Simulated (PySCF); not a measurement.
## NMR shielding calculation of C3H3ClN2Si

The run: NMR shielding calculation of C3H3ClN2Si, SMILES N#C[SiH](C#N)CCl. Method and program: GIAO PBE0/STO-3G NMR shielding, non-relativistic, gas phase (PySCF 2.14.0).

The geometry comes from this level: PBE0-D3(BJ)/def2-SVP. Figures and captions count atoms from 1; the log counts them from 0 in places.

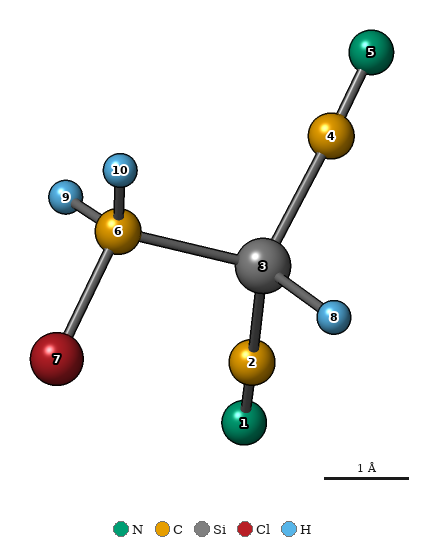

*The structure as given in the input (ball-and-stick view, seen at a tilt; atoms are numbered from 1 in the order of the input).*

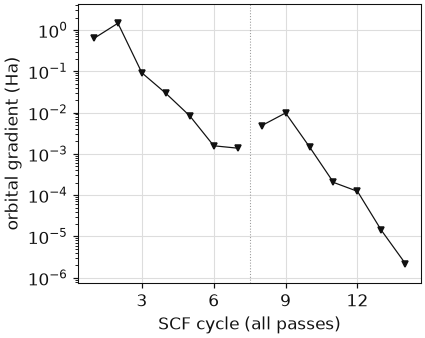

*Convergence of the self-consistent field: orbital gradient against the SCF cycle. The dotted line marks the change from a coarse to the final integration grid.*

The first 7 cycles use a coarse grid, the final grid takes over at cycle 8, and the field converges after 14 cycles in all.

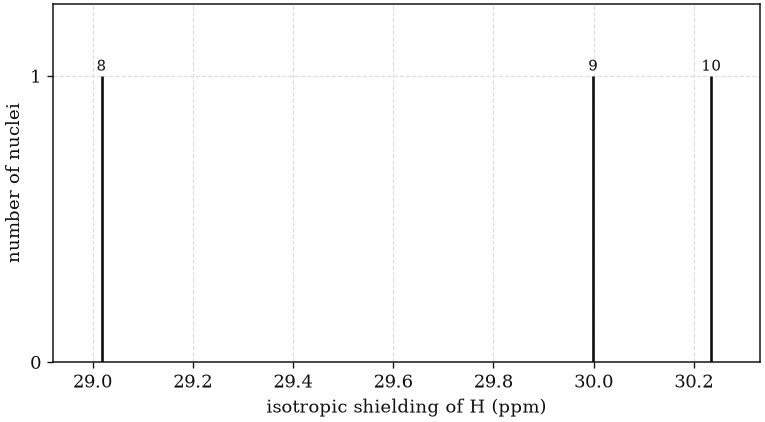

*Isotropic shieldings of the hydrogen nuclei in this fixed geometry, labelled by atom number; shielding grows to the right, so chemical shift grows to the left.*

The least shielded is H8 (29.0 ppm), the most shielded H10 (30.2 ppm).

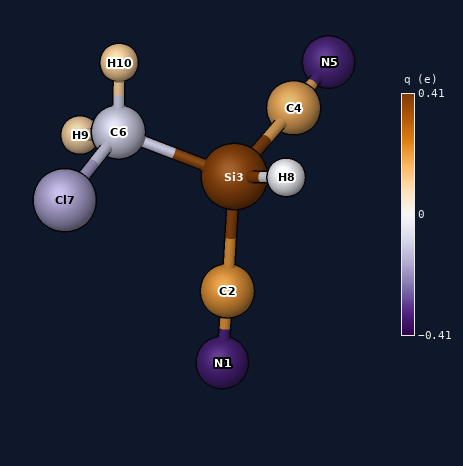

*ESP-fitted charges, as the colour of each atom (ball-and-stick view, seen at a tilt; atoms are numbered from 1 in the order of the input).*

By element: N −0.34 to −0.33, C −0.10 to +0.21, Si +0.39, Cl −0.18 and H −0.03 to +0.11 e.

The input that produced these results follows, with the program's output.

Input file
```
{"job": {"kind": "nmr", "xc": "PBE0", "basis": "STO-3G", "pop": true}, "charge": 0, "multiplicity": 1}
N      0.608136     2.856667    -0.808259
C      0.557994     1.710123    -0.646426
Si     0.461047    -0.116587    -0.379592
C      1.695636    -0.537228     0.937522
N      2.434677    -0.838799     1.778509
C     -1.259308    -0.548884     0.229617
Cl    -2.403214    -0.129940    -1.075853
H      0.820342    -0.821133    -1.630760
H     -1.524006     0.021757     1.131476
H     -1.349243    -1.621456     0.455706
```

The first line tells a small driver script what to run in PySCF; the rest is the geometry in Å.

Launched with:
```bash
OMP_NUM_THREADS=1 python <driver script> task.json out
```

Output
```
coarse grid: 10496 points
cycle   1  E = -963.5222767314  dE =  4.624e-01  |g| = 6.256e-01  |ddm| = 4.555e+00
cycle   2  E = -963.0704225408  dE =  4.519e-01  |g| = 1.455e+00  |ddm| = 2.105e+00
cycle   3  E = -963.6415628981  dE = -5.711e-01  |g| = 9.139e-02  |ddm| = 1.460e+00
cycle   4  E = -963.6441339954  dE = -2.571e-03  |g| = 2.921e-02  |ddm| = 1.707e-01
cycle   5  E = -963.6443846765  dE = -2.507e-04  |g| = 8.286e-03  |ddm| = 4.877e-02
cycle   6  E = -963.6444059289  dE = -2.125e-05  |g| = 1.564e-03  |ddm| = 1.286e-02
cycle   7  E = -963.6444061635  dE = -2.347e-07  |g| = 1.369e-03  |ddm| = 2.639e-03
final grid: 95400 points
cycle   8  E = -963.6009073475  dE = -1.907e-06  |g| = 4.810e-03  |ddm| = 1.286e-02
cycle   9  E = -963.6008889619  dE =  1.839e-05  |g| = 9.756e-03  |ddm| = 1.457e-02
cycle  10  E = -963.6009132906  dE = -2.433e-05  |g| = 1.468e-03  |ddm| = 9.704e-03
cycle  11  E = -963.6009138842  dE = -5.936e-07  |g| = 2.029e-04  |ddm| = 1.745e-03
cycle  12  E = -963.6009138926  dE = -8.388e-09  |g| = 1.235e-04  |ddm| = 2.988e-04
cycle  13  E = -963.6009138964  dE = -3.768e-09  |g| = 1.401e-05  |ddm| = 1.220e-04
cycle  14  E = -963.6009138964  dE = -6.366e-11  |g| = 2.197e-06  |ddm| = 2.248e-05
converged SCF energy = -963.6009138964

GIAO shielding tensors (ppm)
atom      isotropic    diamagn.    paramagn.     s11        s22        s33       span
  0 N       26.677     320.588    -293.911   -119.253   -117.616    316.901    436.155
  1 C      140.079     266.193    -126.114     64.697     67.457    288.083    223.386
  2 Si     593.120     867.561    -274.440    571.076    592.228    616.057     44.981
  3 C      139.748     266.285    -126.537     64.273     65.780    289.192    224.920
  4 N       27.048     320.656    -293.608   -117.439   -116.325    314.909    432.347
  5 C      206.599     247.042     -40.442    186.843    189.003    243.951     57.108
  6 Cl    1020.842    1126.434    -105.592    966.051    985.846   1110.628    144.577
  7 H       29.018      29.353      -0.335     25.132     26.738     35.184     10.052
  8 H       29.999      29.962       0.038     24.527     28.007     37.464     12.938
  9 H       30.235      29.247       0.988     23.853     28.321     38.531     14.678
```

Summary

| quantity | value |
| --- | --- |
| outcome | converged |
| total energy | −963.600914 hartree |
| HOMO | −7.18 eV |
| LUMO | 2.51 eV |
| dipole moment | 2.83 D |
| isotropic shielding, N | 26.7 to 27.0 ppm |
| isotropic shielding, C | 139.7 to 206.6 ppm |
| isotropic shielding, Si | 593.1 ppm |
| isotropic shielding, Cl | 1020.8 ppm |
| isotropic shielding, H | 29.0 to 30.2 ppm |
| hardware | 1 CPU thread, shared host |
| wall time | 5.9 s |
| peak memory | 0.42 GiB |

Hardware: one thread of Arm Neoverse N1. The machine was shared with other jobs.
